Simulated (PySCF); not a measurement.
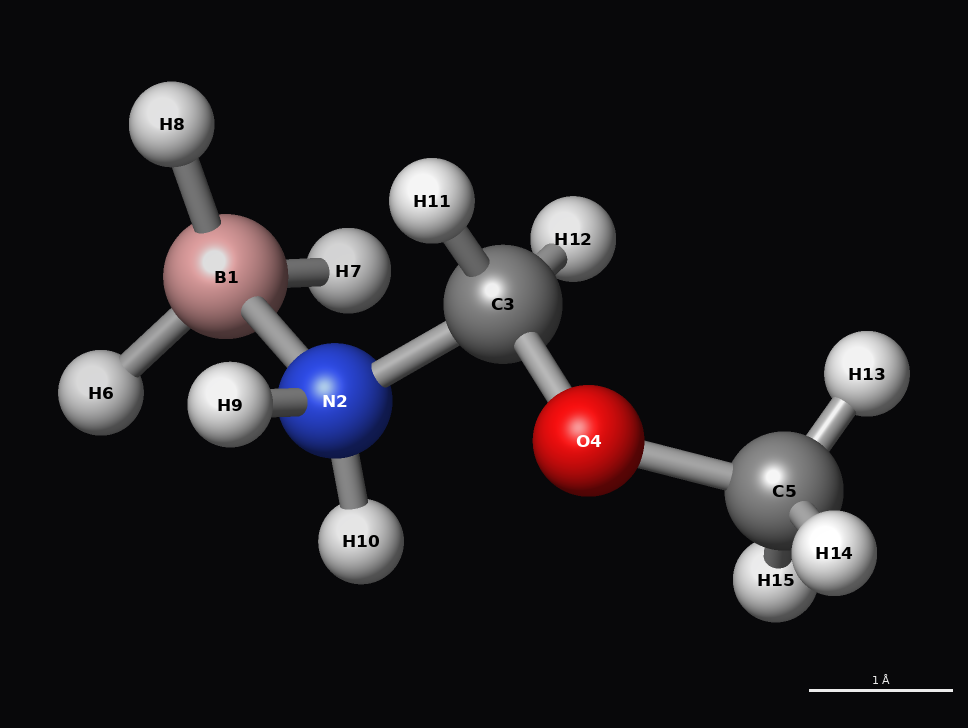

Atoms carry their numbers in the input. Geometry: a frame of a GFN2-xTB molecular-dynamics simulation, not a minimum.

Describe the coordination of atom 1.

B1 has 4 neighbours (N2 at 1.67, H6 at 1.26, H7 at 1.21, H8 at 1.27 Å); the arrangement is tetrahedral.

What is the geometry at N2?

N2 has 4 neighbours (B1 at 1.67, C3 at 1.47, H9 at 1.09, H10 at 1.07 Å); the arrangement is tetrahedral.

How are the neighbours of atom 4 arranged?

O4 has 2 neighbours (C3 at 1.45, C5 at 1.44 Å); the arrangement is bent.

How are the neighbours of atom 5 arranged?

C5 has 4 neighbours (O4 at 1.44, H13 at 1.04, H14 at 1.10, H15 at 1.10 Å); the arrangement is tetrahedral.

What is the dihedral angle N2–C3–O4–C5?

123° in size, that is anticlinal.

Time and hardware: the PBE0/pcSseg-1 NMR shielding run behind this (15 atoms in its input) needed 29 s of wall time on one thread (processor not recorded).
